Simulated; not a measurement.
# I(V) of Fe(100) / 5.5 Å vacuum / Fe(100)

How does the current of Fe(100) / 5.5 Å vacuum / Fe(100) depend on the alignment of the two magnets?

Program: an electronic-structure code. Level of theory: plane-wave DFT, PBE, PAW files, collinear spin; density and current solved under bias between two reservoirs (Landauer), atoms on ideal sites; PAW set soft_1. Results are calculated unless marked as measured.

## Step 1: The structure

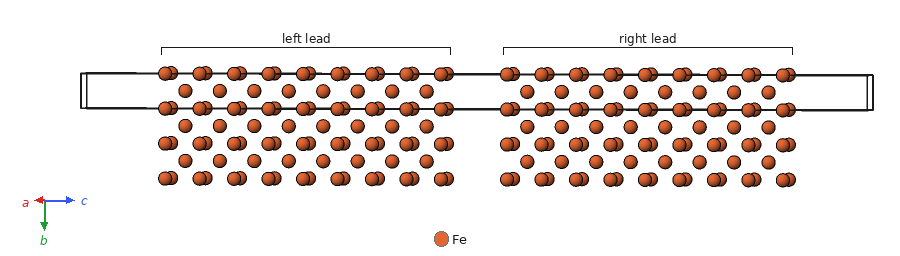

Start, viewed from the side, with the c axis across the page; iron orange. 1×3×1 cells are drawn. Some periodic images of atoms are drawn too.

The cell holds 34 atoms: 34 Fe. Its edges and angles: a = 2.866 Å, b = 2.866 Å, c = 65.364 Å, α = 90.0°, β = 90.0°, γ = 90.0°. It derives from Fe. Regions: left lead, 17 atoms (17 Fe); right lead, 17 atoms (17 Fe). Vacuum lies along c.

## Step 2: Parallel moments

The density is solved on a 7×7 mesh with one point along the slab's normal, since vacuum closes the cell; the transmission takes a finer 18×18 mesh, because tunnelling weighs small parts of the zone. The current is taken at 300 K, and the energy step of 0.036 eV resolves that Fermi function; the density is filled with the wider smearing of 0.1 eV, which the coarser mesh needs. The outer part of each lead acts as a reservoir.

Contents of input.yaml:

```yaml
crystal:
  lattice:
    - [2.8665, 0.0, 0.0]
    - [0.0, 2.8665, 0.0]
    - [0.0, 0.0, 65.364]
  atoms:
    - { symbol: Fe, position: [0.0, 0.0, 0.1070925892], spin: 3.0 }
    - { symbol: Fe, position: [0.5, 0.5, 0.1290197968], spin: 3.0 }
    - { symbol: Fe, position: [0.0, 0.0, 0.1509470045], spin: 3.0 }
    - { symbol: Fe, position: [0.5, 0.5, 0.1728742121], spin: 3.0 }
    - { symbol: Fe, position: [0.0, 0.0, 0.1948014197], spin: 3.0 }
    - { symbol: Fe, position: [0.5, 0.5, 0.2167286274], spin: 3.0 }
    - { symbol: Fe, position: [0.0, 0.0, 0.238655835], spin: 3.0 }
    - { symbol: Fe, position: [0.5, 0.5, 0.2605830427], spin: 3.0 }
    - { symbol: Fe, position: [0.0, 0.0, 0.2825102503], spin: 3.0 }
    - { symbol: Fe, position: [0.5, 0.5, 0.3044374579], spin: 3.0 }
    - { symbol: Fe, position: [0.0, 0.0, 0.3263646656], spin: 3.0 }
    - { symbol: Fe, position: [0.5, 0.5, 0.3482918732], spin: 3.0 }
    - { symbol: Fe, position: [0.0, 0.0, 0.3702190808], spin: 3.0 }
    - { symbol: Fe, position: [0.5, 0.5, 0.3921462885], spin: 3.0 }
    - { symbol: Fe, position: [0.0, 0.0, 0.4140734961], spin: 3.0 }
    - { symbol: Fe, position: [0.5, 0.5, 0.4360007038], spin: 3.0 }
    - { symbol: Fe, position: [0.0, 0.0, 0.4579279114], spin: 3.0 }
    - { symbol: Fe, position: [0.0, 0.0, 0.5420720886], spin: 3.0 }
    - { symbol: Fe, position: [0.5, 0.5, 0.5639992962], spin: 3.0 }
    - { symbol: Fe, position: [0.0, 0.0, 0.5859265039], spin: 3.0 }
    - { symbol: Fe, position: [0.5, 0.5, 0.6078537115], spin: 3.0 }
    - { symbol: Fe, position: [0.0, 0.0, 0.6297809192], spin: 3.0 }
    - { symbol: Fe, position: [0.5, 0.5, 0.6517081268], spin: 3.0 }
    - { symbol: Fe, position: [0.0, 0.0, 0.6736353344], spin: 3.0 }
    - { symbol: Fe, position: [0.5, 0.5, 0.6955625421], spin: 3.0 }
    - { symbol: Fe, position: [0.0, 0.0, 0.7174897497], spin: 3.0 }
    - { symbol: Fe, position: [0.5, 0.5, 0.7394169573], spin: 3.0 }
    - { symbol: Fe, position: [0.0, 0.0, 0.761344165], spin: 3.0 }
    - { symbol: Fe, position: [0.5, 0.5, 0.7832713726], spin: 3.0 }
    - { symbol: Fe, position: [0.0, 0.0, 0.8051985803], spin: 3.0 }
    - { symbol: Fe, position: [0.5, 0.5, 0.8271257879], spin: 3.0 }
    - { symbol: Fe, position: [0.0, 0.0, 0.8490529955], spin: 3.0 }
    - { symbol: Fe, position: [0.5, 0.5, 0.8709802032], spin: 3.0 }
    - { symbol: Fe, position: [0.0, 0.0, 0.8929074108], spin: 3.0 }
magnetization:
  spin_polarized: true
kpoints:
  mp_grid: { grid: [7, 7, 1] }
hamiltonian:
  xc: pbe
  pseudopotentials: { kind: paw, paw: { folder: soft_1 } }
scf:
  occupations: { method: fermi_dirac, width: 0.1 }
  max_iter: 80
output:
  current_voltage:
    leads: [[7, 9], [24, 26]]
    bias: [0.2, 0.5, 1.0]
    kmesh: [18, 18]
    de: 0.036
    electrode_ends: [16, 17]
  write_potential: true
  write_density: true
  volumetric_format: npy
```

Launch:

```console
dft run input.yaml --threads 4 --pin off --max-ram 15360MiB --backend cpu --events-out ev --progress --plain --runs-dir out
```

Numbers of over 12 decimals in the logs are rounded to 6 here.

Log:

```text
Engine: dft, aarch64-unknown-linux-gnu
Pseudopotentials: kind: paw
Pseudopotential: Fe, paw, valence charge 16, recommended cutoff 420 eV (normal), soft_1/Fe.paw
Functional definition: PBE
  parameter kappa = 0.804
  parameter beta = 0.066725
  exchange = pbe_x(kappa = kappa, mu = beta*pi^2/3)
  correlation = pbe_c(beta = beta)
Crystal: 34 atoms, lattice volume = 537.084 Å³
Basis set: ecut = 420 eV, 10511 PW (Γ)
Bands: 388, of which v1, the nominal top of the filled ones, is band 272 counted from 1 (271 counted from 0)
Symmetry: 16 space group operations
Space group: P4/mmm (ITA 123), of the structure as read, at distance tolerance 8.1e-5 Å
Magnetic group: BNS 123.339 (UNI 999), of the structure as read, at distance tolerance 8.1e-5 Å
k-points: 10 of 49
Non-local potential: Fe, projectors of the file, l = 0: 3, l = 1: 2, l = 2: 3, l = 3: 1
PAW form: soft (Blöchl's): semilocal exchange-correlation on the pseudo side does not see the compensation charge
PAW one-centre angular grid: Fe, 590 points (default); XC on 64 Gauss nodes
Initial density: superposition of atomic densities (neutral atoms: chi_scale 0, normalization atom)
Starting moments: Σ|m| = 102 μB on 34 of 34 sites
Initial wavefunctions: pseudopotential atomic-orbital guess
Functional: x = pbe(κ = 0.804, μ = 0.219515), c = pbe(β = 0.066725)
SCF iter   1: F=—  HF=-152331.680658 eV  |F-HF|=—  |Δ(HF+E_count)|=         —  Δρ=8.02e-2 (↑8.02e-2 ↓5.34e-2)  dr2=1.38e2  dr2_m=1.32e1  M=80.610 μB ∫|m|=81.919 μB  β_m=0.30  ethr=3.10e-3  ⟨swp⟩=6.5  Hψ=30516  notcnv=0  defer=579
Mixer restart at iter 1: flushing history
preconditioner: auto → LDOS  [metal: Δε(μ)=0.002 eV  Ē_g=7.742 eV  σ=0.100 eV  W_gap=0.00  n_scr=196 (ndim 8)  ℏωp=26.4 eV  f_vac=0.219  D(μ)=27.89/eV (n_scr^D=242)]
spin=Collinear: LDOS preconditioning applied to the charge; magnetization (m = ρ↑ − ρ↓) channel mixes plain (no charge-response kernel on spin).
SCF iter   2: F=—  HF=-152312.912390 eV  |F-HF|=—  |Δ(HF+E_count)|=    1.88e1  Δρ=2.76e-2 (↑1.62e-2 ↓2.76e-2)  dr2=1.16e1  dr2_m=1.97e0  M=84.462 μB ∫|m|=86.698 μB  β_m=0.32  ethr=3.10e-3  ⟨swp⟩=3.3  Hψ=14714  notcnv=0  defer=1074
SCF iter   3: F=—  HF=-152322.243116 eV  |F-HF|=—  |Δ(HF+E_count)|=    9.33e0  Δρ=1.70e-2 (↑1.39e-2 ↓1.70e-2)  dr2=1.98e-1  dr2_m=1.10e0  M=82.313 μB ∫|m|=85.010 μB  β_m=0.39  ethr=2.13e-3  ⟨swp⟩=2.9  Hψ=10290  notcnv=0  defer=1088
SCF iter   4: F=—  HF=-152327.679987 eV  |F-HF|=—  |Δ(HF+E_count)|=    5.44e0  Δρ=1.02e-2 (↑8.47e-3 ↓1.02e-2)  dr2=7.74e-1  dr2_m=3.97e-1  M=81.507 μB ∫|m|=84.660 μB  β_m=0.70  ethr=3.65e-5  ⟨swp⟩=2.9  Hψ=16539  notcnv=0  defer=1090
SCF iter   5: F=—  HF=-152330.952692 eV  |F-HF|=—  |Δ(HF+E_count)|=    3.27e0  Δρ=6.32e-3 (↑6.32e-3 ↓5.12e-3)  dr2=3.78e-1  dr2_m=8.48e-2  M=81.359 μB ∫|m|=84.972 μB  β_m=0.58  ethr=3.65e-5  ⟨swp⟩=2.5  Hψ=14102  notcnv=0  defer=1090
SCF iter   6: F=—  HF=-152331.582647 eV  |F-HF|=—  |Δ(HF+E_count)|=   6.30e-1  Δρ=2.60e-3 (↑2.60e-3 ↓2.25e-3)  dr2=1.74e-1  dr2_m=4.38e-3  M=80.995 μB ∫|m|=84.835 μB  β_m=0.56  ethr=3.65e-5  ⟨swp⟩=2.2  Hψ=14979  notcnv=0  defer=1077
SCF iter   7: F=—  HF=-152331.668601 eV  |F-HF|=—  |Δ(HF+E_count)|=   8.60e-2  Δρ=6.95e-4 (↑6.95e-4 ↓6.30e-4)  dr2=2.89e-2  dr2_m=7.77e-4  M=80.642 μB ∫|m|=84.597 μB  β_m=0.57  ethr=3.19e-5  ⟨swp⟩=2.0  Hψ=11307  notcnv=0  defer=1077
SCF iter   8: F=—  HF=-152331.669726 eV  |F-HF|=—  |Δ(HF+E_count)|=   1.12e-3  Δρ=5.57e-4 (↑5.57e-4 ↓2.16e-4)  dr2=1.77e-3  dr2_m=4.65e-4  M=80.536 μB ∫|m|=84.522 μB  β_m=0.59  ethr=5.31e-6  ⟨swp⟩=2.0  Hψ=9982  notcnv=0  defer=1077
SCF iter   9: F=—  HF=-152331.669700 eV  |F-HF|=—  |Δ(HF+E_count)|=   2.65e-5  Δρ=2.05e-4 (↑2.05e-4 ↓1.84e-4)  dr2=3.23e-4  dr2_m=1.24e-4  M=80.549 μB ∫|m|=84.532 μB  β_m=0.61  ethr=3.25e-7  ⟨swp⟩=3.1  Hψ=13265  notcnv=0  defer=1077
SCF iter  10: F=—  HF=-152331.669703 eV  |F-HF|=—  |Δ(HF+E_count)|=   2.88e-6  Δρ=1.29e-4 (↑1.29e-4 ↓6.52e-5)  dr2=1.44e-4  dr2_m=3.19e-5  M=80.548 μB ∫|m|=84.532 μB  β_m=0.58  ethr=5.93e-8  ⟨swp⟩=2.7  Hψ=12120  notcnv=0  defer=1077
SCF iter  11: F=—  HF=-152331.669697 eV  |F-HF|=—  |Δ(HF+E_count)|=   5.78e-6  Δρ=5.10e-5 (↑5.10e-5 ↓2.11e-5)  dr2=2.04e-5  dr2_m=2.82e-6  M=80.547 μB ∫|m|=84.532 μB  β_m=0.55  ethr=2.64e-8  ⟨swp⟩=2.0  Hψ=10120  notcnv=0  defer=1077
SCF iter  12: F=—  HF=-152331.669698 eV  |F-HF|=—  |Δ(HF+E_count)|=   1.39e-6  Δρ=2.82e-5 (↑2.82e-5 ↓1.43e-5)  dr2=6.15e-6  dr2_m=6.58e-7  M=80.551 μB ∫|m|=84.535 μB  β_m=0.49  ethr=3.74e-9  ⟨swp⟩=2.8  Hψ=14337  notcnv=0  defer=1077
SCF iter  13: F=—  HF=-152331.669698 eV  |F-HF|=—  |Δ(HF+E_count)|=   1.38e-7  Δρ=9.36e-6 (↑9.36e-6 ↓5.91e-6)  dr2=1.65e-6  dr2_m=1.84e-7  M=80.550 μB ∫|m|=84.534 μB  β_m=0.63  ethr=1.13e-9  ⟨swp⟩=2.4  Hψ=12160  notcnv=0  defer=1077
SCF iter  14: F=—  HF=-152331.669699 eV  |F-HF|=—  |Δ(HF+E_count)|=   4.97e-7  Δρ=3.98e-6 (↑3.98e-6 ↓2.51e-6)  dr2=4.63e-7  dr2_m=2.11e-8  M=80.550 μB ∫|m|=84.534 μB  β_m=0.61  ethr=3.03e-10  ⟨swp⟩=2.4  Hψ=10700  notcnv=0  defer=1077
SCF iter  15: F=—  HF=-152331.669699 eV  |F-HF|=—  |Δ(HF+E_count)|=   9.70e-8  Δρ=3.58e-6 (↑3.58e-6 ↓1.38e-6)  dr2=1.29e-7  dr2_m=1.51e-8  M=80.550 μB ∫|m|=84.533 μB  β_m=0.50  ethr=8.51e-11  ⟨swp⟩=2.5  Hψ=12110  notcnv=0  defer=1077
SCF iter  16: F=—  HF=-152331.669699 eV  |F-HF|=—  |Δ(HF+E_count)|=   5.38e-9  Δρ=1.19e-6 (↑1.19e-6 ↓5.85e-7)  dr2=1.45e-8  dr2_m=1.51e-9  M=80.550 μB ∫|m|=84.533 μB  β_m=0.48  ethr=2.37e-11  ⟨swp⟩=2.6  Hψ=12015  notcnv=0  defer=1077
SCF iter  17: F=-152331.669699 eV  HF=-152331.669699 eV  |F-HF|=5.92e-8  |Δ(HF+E_count)|=   7.92e-9  Δρ=7.00e-7 (↑7.00e-7 ↓4.22e-7)  dr2=6.13e-8  dr2_m=3.25e-10  M=80.550 μB ∫|m|=84.533 μB  ethr=2.66e-12  ⟨swp⟩=12.4  Hψ=44534  notcnv=0
SCF 1 converged in 17 iterations: F = -152331.669699 eV  dr2 = 6.13e-8
  greatest PAW one-centre occupation: 1.001 electrons in one spin orbital (limit 2), on the Fe atom at site 17 (counted from 0), in its partial waves of l = 1
bias +0 V, iteration  1: dr2 2.34e-1 eV, mean Fermi level 12.2638 eV
bias +0 V, iteration  2: dr2 1.20e-1 eV, mean Fermi level 12.2664 eV
bias +0 V, iteration  3: dr2 3.38e-3 eV, mean Fermi level 12.2620 eV
bias +0 V, iteration  4: dr2 7.82e-4 eV, mean Fermi level 12.2660 eV
bias +0 V, iteration  5: dr2 8.08e-4 eV, mean Fermi level 12.2660 eV
bias +0 V, iteration  6: dr2 2.69e-4 eV, mean Fermi level 12.2664 eV
bias +0 V, iteration  7: dr2 2.19e-4 eV, mean Fermi level 12.2656 eV
bias +0 V, iteration  8: dr2 1.72e-5 eV, mean Fermi level 12.2667 eV
bias +0 V, iteration  9: dr2 9.71e-5 eV, mean Fermi level 12.2665 eV
bias +0 V, iteration 10: dr2 2.76e-5 eV, mean Fermi level 12.2663 eV
bias +0 V, iteration 11: dr2 7.80e-7 eV, mean Fermi level 12.2663 eV
bias +0 V, iteration 12: dr2 5.34e-7 eV, mean Fermi level 12.2665 eV
bias +0 V, iteration 13: dr2 1.94e-7 eV, mean Fermi level 12.2664 eV
bias +0 V, iteration 14: dr2 8.21e-8 eV, mean Fermi level 12.2664 eV
bias +0.2 V, iteration  1: dr2 2.38e2 eV, mean Fermi level 12.2707 eV
bias +0.2 V, iteration  2: dr2 4.29e1 eV, mean Fermi level 12.2654 eV
bias +0.2 V, iteration  3: dr2 4.04e0 eV, mean Fermi level 12.2662 eV
bias +0.2 V, iteration  4: dr2 2.00e-1 eV, mean Fermi level 12.2712 eV
bias +0.2 V, iteration  5: dr2 8.14e-2 eV, mean Fermi level 12.2638 eV
bias +0.2 V, iteration  6: dr2 8.33e-2 eV, mean Fermi level 12.2686 eV
bias +0.2 V, iteration  7: dr2 3.12e-1 eV, mean Fermi level 12.2613 eV
bias +0.2 V, iteration  8: dr2 5.00e-3 eV, mean Fermi level 12.2690 eV
bias +0.2 V, iteration  9: dr2 5.71e-3 eV, mean Fermi level 12.2672 eV
bias +0.2 V, iteration 10: dr2 4.48e-3 eV, mean Fermi level 12.2674 eV
bias +0.2 V, iteration 11: dr2 1.46e-3 eV, mean Fermi level 12.2671 eV
bias +0.2 V, iteration 12: dr2 5.55e-5 eV, mean Fermi level 12.2673 eV
bias +0.2 V, iteration 13: dr2 6.93e-5 eV, mean Fermi level 12.2671 eV
bias +0.2 V, iteration 14: dr2 2.72e-5 eV, mean Fermi level 12.2672 eV
bias +0.2 V, iteration 15: dr2 4.44e-5 eV, mean Fermi level 12.2671 eV
bias +0.2 V, iteration 16: dr2 3.60e-6 eV, mean Fermi level 12.2672 eV
bias +0.2 V, iteration 17: dr2 1.34e-6 eV, mean Fermi level 12.2672 eV
bias +0.2 V, iteration 18: dr2 8.10e-7 eV, mean Fermi level 12.2672 eV
bias +0.2 V, iteration 19: dr2 1.28e-7 eV, mean Fermi level 12.2672 eV
bias +0.2 V, iteration 20: dr2 1.63e-7 eV, mean Fermi level 12.2672 eV
bias +0.2 V, iteration 21: dr2 7.91e-8 eV, mean Fermi level 12.2672 eV
bias +0.5 V, iteration  1: dr2 6.05e1 eV, mean Fermi level 12.2691 eV
bias +0.5 V, iteration  2: dr2 9.57e0 eV, mean Fermi level 12.2659 eV
bias +0.5 V, iteration  3: dr2 1.08e0 eV, mean Fermi level 12.2677 eV
bias +0.5 V, iteration  4: dr2 2.44e-2 eV, mean Fermi level 12.2709 eV
bias +0.5 V, iteration  5: dr2 2.63e-2 eV, mean Fermi level 12.2685 eV
bias +0.5 V, iteration  6: dr2 3.74e-2 eV, mean Fermi level 12.2696 eV
bias +0.5 V, iteration  7: dr2 2.73e-2 eV, mean Fermi level 12.2672 eV
bias +0.5 V, iteration  8: dr2 1.34e-3 eV, mean Fermi level 12.2681 eV
bias +0.5 V, iteration  9: dr2 9.81e-4 eV, mean Fermi level 12.2680 eV
bias +0.5 V, iteration 10: dr2 5.58e-4 eV, mean Fermi level 12.2686 eV
bias +0.5 V, iteration 11: dr2 3.20e-4 eV, mean Fermi level 12.2682 eV
bias +0.5 V, iteration 12: dr2 2.01e-4 eV, mean Fermi level 12.2683 eV
bias +0.5 V, iteration 13: dr2 4.34e-5 eV, mean Fermi level 12.2683 eV
bias +0.5 V, iteration 14: dr2 7.42e-6 eV, mean Fermi level 12.2683 eV
bias +0.5 V, iteration 15: dr2 4.15e-6 eV, mean Fermi level 12.2683 eV
bias +0.5 V, iteration 16: dr2 2.95e-6 eV, mean Fermi level 12.2683 eV
bias +0.5 V, iteration 17: dr2 1.88e-6 eV, mean Fermi level 12.2683 eV
bias +0.5 V, iteration 18: dr2 1.82e-6 eV, mean Fermi level 12.2683 eV
bias +0.5 V, iteration 19: dr2 8.97e-7 eV, mean Fermi level 12.2683 eV
bias +0.5 V, iteration 20: dr2 1.05e-6 eV, mean Fermi level 12.2683 eV
bias +0.5 V, iteration 21: dr2 1.88e-7 eV, mean Fermi level 12.2683 eV
bias +0.5 V, iteration 22: dr2 9.27e-8 eV, mean Fermi level 12.2683 eV
bias +1 V, iteration  1: dr2 4.48e-2 eV, mean Fermi level 12.2710 eV
bias +1 V, iteration  2: dr2 6.48e-3 eV, mean Fermi level 12.2716 eV
bias +1 V, iteration  3: dr2 1.62e-3 eV, mean Fermi level 12.2714 eV
bias +1 V, iteration  4: dr2 3.40e-3 eV, mean Fermi level 12.2715 eV
bias +1 V, iteration  5: dr2 1.74e-3 eV, mean Fermi level 12.2713 eV
bias +1 V, iteration  6: dr2 4.47e-5 eV, mean Fermi level 12.2715 eV
bias +1 V, iteration  7: dr2 3.92e-5 eV, mean Fermi level 12.2714 eV
bias +1 V, iteration  8: dr2 2.02e-5 eV, mean Fermi level 12.2715 eV
bias +1 V, iteration  9: dr2 3.57e-5 eV, mean Fermi level 12.2714 eV
bias +1 V, iteration 10: dr2 8.41e-6 eV, mean Fermi level 12.2715 eV
bias +1 V, iteration 11: dr2 3.56e-6 eV, mean Fermi level 12.2714 eV
bias +1 V, iteration 12: dr2 2.42e-6 eV, mean Fermi level 12.2714 eV
bias +1 V, iteration 13: dr2 6.44e-7 eV, mean Fermi level 12.2714 eV
bias +1 V, iteration 14: dr2 9.60e-8 eV, mean Fermi level 12.2714 eV
transmission: 363 of 3630 steps passed
transmission: 726 of 3630 steps passed
[...]
transmission: 4070 of 4070 steps passed
WARN: The output density's exchange-correlation potential varies sharply where the density is thin. Do not read a vacuum level from v_tot or v_xc, or from such a field of the output density. On a cell that repeats whose density bears no net charge and no dipole along the vacuum's axis use v_es (v_loc + v_h of the components); under efield.dipole_correction with no amplitude use v_es + v_field, which holds any externa [...]
SCF converged after 17 iterations
Magnetization: 80.5499 μB (312.2749 up, 231.7251 down)
Absolute magnetization: 84.5372 μB (∫|ρ↑−ρ↓|, with the PAW one-centre terms)
Spin contamination: 1.4157 ħ² per cell (⟨S²⟩ above its minimum at these occupations)
Per-site moments (μB) at R_I (Å): [(2.983618, 1.024016), (2.415431, 1.024016), (2.413187, 1.024016), (2.292576, 1.024016), (2.296064, 1.024016), (2.275590, 1.024016), (2.279360, 1.024016), (2.271048, 1.024016), (2.275672, 1.024016), (2.271134, 1.024016), (2.279105, 1.024016), (2.275911, 1.024016), (2.295373, 1.024016), (2.292996, 1.024016), (2.411778, 1.024016), (2.415355, 1.024016), (2.988555, 1.024016), (2.988555,  [...]
Free energy (F): -152331.669699 eV
Harris-Foulkes:  -152331.669699 eV  (|F-HF|=5.92e-8)
Internal energy: -152330.507334 eV  (E = F + TS)
E sigma→0 (E₀):  -152331.088516 eV
Entropy (-TS):   -1.162365 eV (-34.187 meV/atom)
Fermi energy:    12.260526 eV
--- Per-component energies (eV) ---
  E_band       = -10581.665807
  E_kinetic    = 11191.021027
  E_local      = -1101809.670683  (includes V_loc(G=0)·N_el)
  E_nonlocal   = 9861.484804
  E_hartree    = 543024.350728
  E_xc         = -3741.173437
  E_vxc        = -4804.130152  (∫ρ·V_xc dr)
  E_paw        = -46994.089636  (= ΣΔE_a)
  E_vpaw       = -11069.303993  (= ΣTr[D̂ρ^β])
  E_aug_tail   = -0.036203  (compensation charges beyond the density's cutoff)
  E_ewald      = 436137.606065
  E_smearing   = -1.162365  (= −TS)
  E_closure    = -0.000000  (closes the sum)
  Σ components = -152331.669699   (vs F -152331.669699, Δ=0.00e0)
--- Band table (eV; the first three rows and the last of 20) ---
  k-point 0 ↑: bands = [... 268 lower, 11.0519, 11.0519, 11.0541, 11.0541, 11.1496, 11.1496, 11.1935, 11.1942, ... 112 higher]
  k-point 1 ↑: bands = [... 268 lower, 11.0158, 11.0165, 11.0279, 11.0296, 11.1212, 11.1223, 11.2020, 11.2035, ... 112 higher]
  k-point 2 ↑: bands = [... 268 lower, 11.0505, 11.0511, 11.0595, 11.0602, 11.0639, 11.0657, 11.1173, 11.1174, ... 112 higher]
  k-point 9 ↓: bands = [... 268 lower, 14.1941, 14.1941, 14.1959, 14.1970, 14.2149, 14.2150, 14.2183, 14.2185, ... 112 higher]
--- Current–voltage curve ---
  leads      : [7, 9] from 7.00 to 29.93 and [24, 26] from 35.43 to 58.36 Å, reservoirs outside 21.59 and 43.77
  electrodes : end at 29.93 and 35.43 Å
  density    : 410 bands, filled at a thermal energy of 1.000e-1 eV; current at 300 K
  bias (V)   current (A)   every other point   every other energy   edges, levels   drop (V)   electrons moved   misfit (meV)   iterations
        +0      0.0000e0            0.0000e0             0.0000e0        0.0000e0     +0.000            0.00e0           40.6   14
      +0.2     5.8903e-7           4.8760e-7            5.9837e-7       6.7630e-9     +0.197           2.91e-3           40.9   21
      +0.5     1.3921e-6           1.3327e-6            1.4019e-6       1.6841e-8     +0.492           7.19e-3           41.5   22
        +1     2.6224e-6           2.3799e-6            2.6322e-6       3.7353e-7     +0.981           1.48e-2           41.7   14
  At 0 V the conductance is 4.6675e-6 S, 5.6805e13 S/m².
```

The job ended after 1.5 h (4 threads of Arm Neoverse V1, shared host; peak memory 7.5 GiB; 5.7 h of CPU time).

The column dr2 measures how far the density is from self-consistency, as an energy; F and HF (Harris–Foulkes) agree once it is small.

Numbers from this step:

```
free energy                               : -152331.6697 eV
energy at zero smearing                   : -152331.0885 eV
Fermi energy                              : 12.26 eV
magnetization                             : 80.55 μB
absolute magnetization                    : 84.54 μB
conductance at 0 V                        : 5.68e13 S/m²
conductance at 0 V per cell               : 0.06024 G₀
current at 0.2 V                          : 5.89e-7 A
voltage drop at 0.2 V                     : 0.1973 V
current at 0.5 V                          : 1.39e-6 A
voltage drop at 0.5 V                     : 0.4919 V
current at 1 V                            : 2.62e-6 A
voltage drop at 1 V                       : 0.9807 V
cell area                                 : 8.217 Å²
I/V at the lowest positive bias, per cell : 0.03801 G₀
```

Cell area 8.217 Å². Table of current through one cell by bias:

```tsv
bias (V)	I (μA)	current ampere up (μA)	current_ampere down (μA)
0.000	0	0	0
0.200	0.589	0.290	0.299
0.500	1.39	0.736	0.656
1.000	2.62	1.46	1.16
```

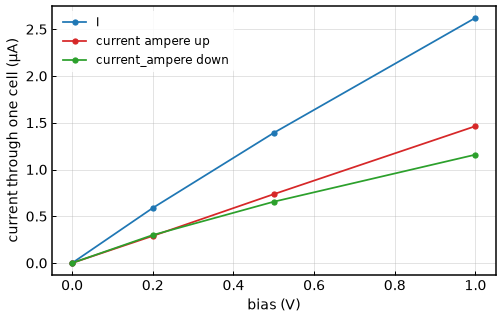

Current through one cell, plotted against bias.

Curves for up to five of the biases; the window between the two Fermi levels is ±V/2. Table of transmission per spin, zone mean, spin up by energy, zero at the mean Fermi level; read off at these points:

```tsv
energy (eV)	0 V	0.2 V	0.5 V	1 V
-0.60	-	-	-	0.00944
-0.40	-	-	0.0242	0.0216
-0.20	0.0316	0.0314	0.0305	0.0301
0.00	0.0377	0.0373	0.0368	0.0375
0.20	0.0499	0.0451	0.0465	0.0437
0.32	-	0.0548	0.0507	0.0511
0.40	-	-	0.0532	0.0518
0.60	-	-	-	0.0620
```

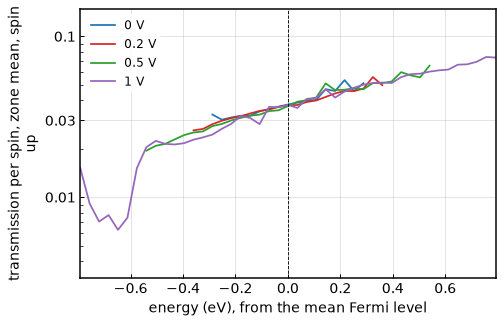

Transmission per spin, zone mean, spin up against energy.

(Part 1 of 2 ends here.)

[Logs are printed without paths, hosts, clocks, repeated set-up lines and the standing remarks that a program may print on its own settings, such as how far it seeks lower states.]

[Hosts, paths, dates, database ids (printed as entryN), source tags and the programs' standing remarks are cut or masked in the printed files.]
